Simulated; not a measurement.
## Electronic structure of Al2Br2H4 in real space

Input

```
crystal:
  periodic: [false, false, false]
  atoms:
    - symbol: Al
      position_ang: [0.870194, 0.681121, -2.162161]
    - symbol: Al
      position_ang: [0.725709, 1.428393, 0.309475]
    - symbol: Br
      position_ang: [2.361746, 0.809134, 1.714971]
    - symbol: Br
      position_ang: [-1.033341, 2.667631, 0.946369]
    - symbol: H
      position_ang: [-0.331893, 1.172707, -3.057321]
    - symbol: H
      position_ang: [1.387352, 2.029754, -1.162751]
    - symbol: H
      position_ang: [2.142705, -0.184544, -2.507577]
    - symbol: H
      position_ang: [0.209149, 0.091240, -0.645454]
basis:
  gaussian:
    orbitals: def2-TZVPD
hamiltonian:
  xc: pbe0
output:
  forces: true
  orbitals: {seedname: orbitals}
```

Launched as:

```sh
dft run input.yaml --threads 2 --pin off --max-ram 5220MiB --events-out events.jsonl --progress --plain --runs-dir runs
```

Geometry: PBE0-D4/def2-SVP.

Method: isolated molecule in a Gaussian basis; Kohn-Sham density functional theory, functional PBE0.

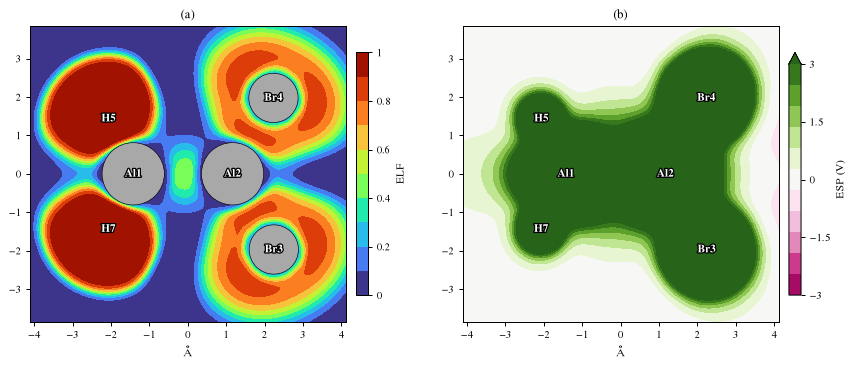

Figure 1. (a) electron localisation function; (b) molecular electrostatic potential on the plane of atoms H5, Al1 and H7. Grey discs cover the atomic cores in the ELF map.

> What does the map show?

Atoms in the plane: Al, Br and H. Al–Br (2.24 Å): the ELF peaks at about 0.85 in the valence shell of Br, 1.1 Å from its nucleus, and is about 0.85 at the midpoint. Al–Al (2.59 Å): the ELF is about 0.50 at the midpoint. Al–H (1.58 Å): the ELF climbs to about 1 towards the hydrogen. The ELF also peaks beside Br3 and Br4, away from the bonds: lone-pair regions. In this plane, outside the dense part of the molecule, the potential is most negative (−0.3 V) near Br3 and Br4.

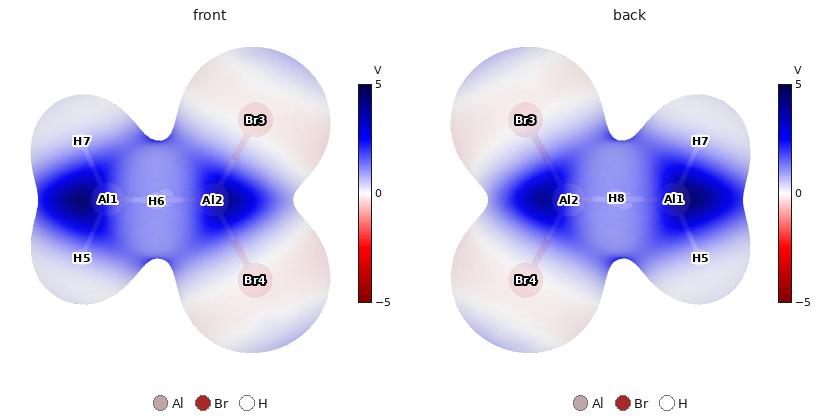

Figure 2. The electrostatic potential painted on the density surface at 0.004 e/bohr³, seen from the front and from behind; the colour scale runs from red (negative) to blue (positive).

> Which sites attract a positive test charge, and which a negative one?

A positive charge is drawn to the negative regions and a negative charge to the positive ones. The most negative region (about −0.2 V) lies over Br3 and Br4, the most positive (about +4.2 V) over Al1. Br3 shows a σ-hole: about +0.5 V at the tip opposite its bond, against about −0.1 V on its flanks. Br4 shows a σ-hole: about +0.6 V at the tip opposite its bond, against about −0.1 V on its flanks.

> What dipole moment does the calculation give?

Its dipole moment is 1.66 D.

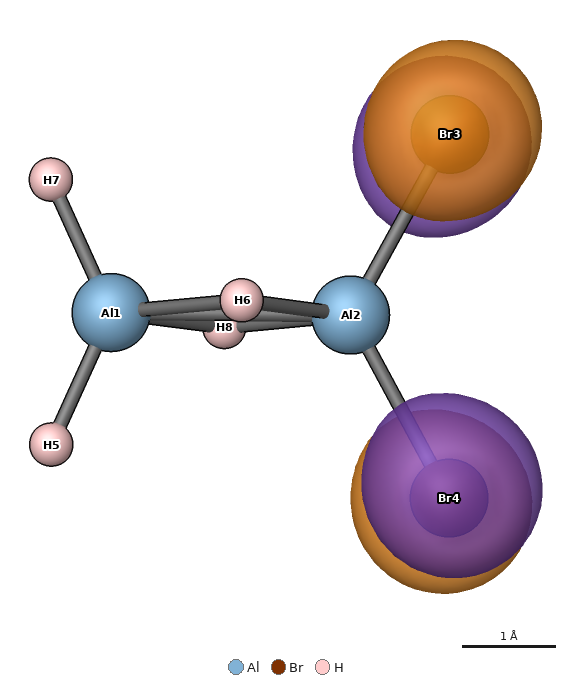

Figure 3. The HOMO−1 at ±0.15 Å⁻³ᐟ² (orange and purple are the two phases), seen across its widest extent.

> Describe this orbital and give its energy.

Its weight (Hirshfeld) is mainly on Br4 (about 45 %) and Br3 (about 45 %); largely a combination of lone pairs on Br4 and Br3. Its energy is −8.82 eV.

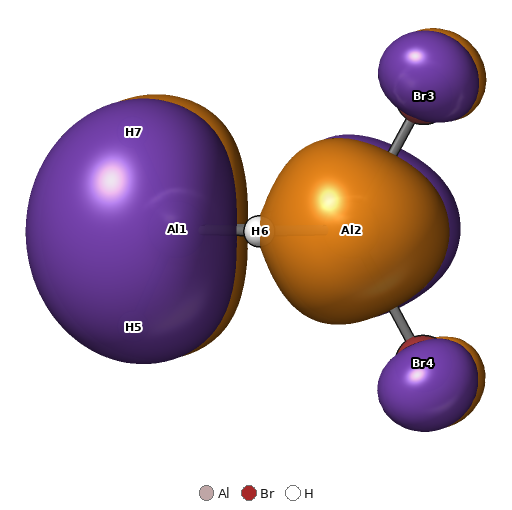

Figure 4. The LUMO at ±0.06 Å⁻³ᐟ² (orange and purple are the two phases), seen across its widest extent.

> Where does this orbital lie, and at what energy?

Its weight (Hirshfeld) is mainly on Al1 (about 50 %) and Al2 (about 20 %). Its energy is −1.25 eV.

Timing: the run behind this (8 atoms in its input) took 7.8 s on 2 threads of Intel Xeon 6975P-C (Granite Rapids). The host was shared, and the program was a development build.
